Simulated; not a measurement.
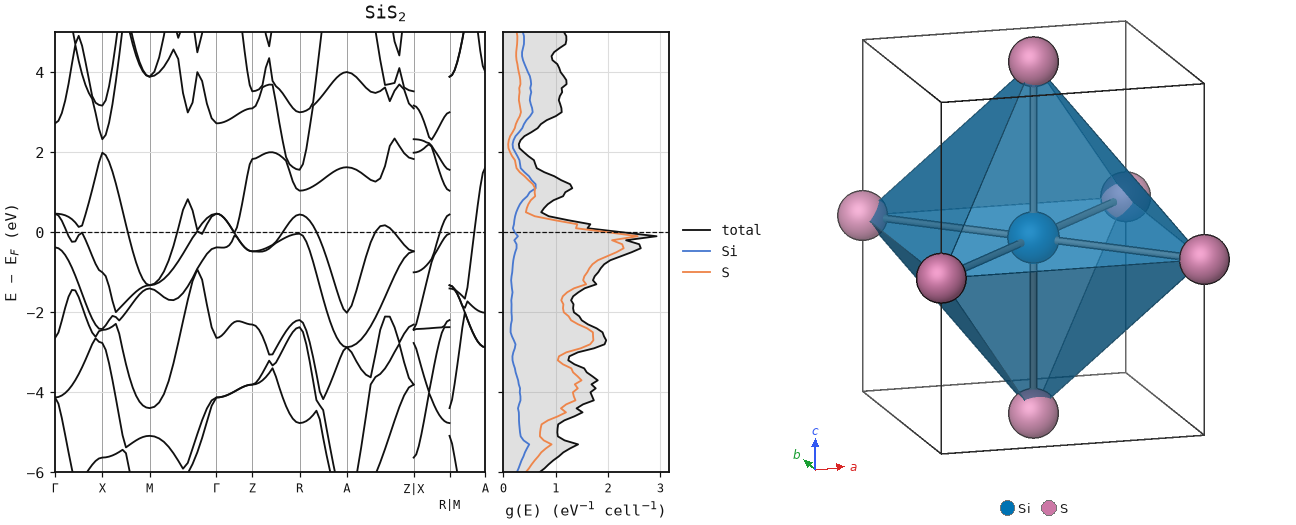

Band structure and density of states, beside the structure. Energies are counted from the Fermi level. The partial curves are projected on Löwdin-orthogonalised atomic shells.

The material is SiS2, space group P4/mmm (No. 123), 3 atoms in the cell; a = 3.42 Å, b = 3.42 Å, c = 4.51 Å, α = 90.00°, β = 90.00°, γ = 90.00°.

Computed with an electronic-structure code: DFT PBE, scalar-relativistic, plane waves, PAW, no spin polarisation, 14×14×10 k mesh, 420 eV cutoff.

**Metal, semiconductor or insulator?**

A metal: 2 bands cross the Fermi level along this path.

**Where is the tallest peak in the window, and which states make it?**

The tallest peak in the window is at −0.1 eV; by projected weight it is S almost alone.

**What is the density of states at the Fermi level?**

The density of states at the Fermi level isn't well fixed here: it changes fast, and within 0.3 eV it runs from 1.2 to 2.9 per eV and cell.

**On which lines of the path do bands cross the Fermi level?**

Bands cross the Fermi level on every line of the path.

The structure is an invented one, so it need not be a known or stable phase.
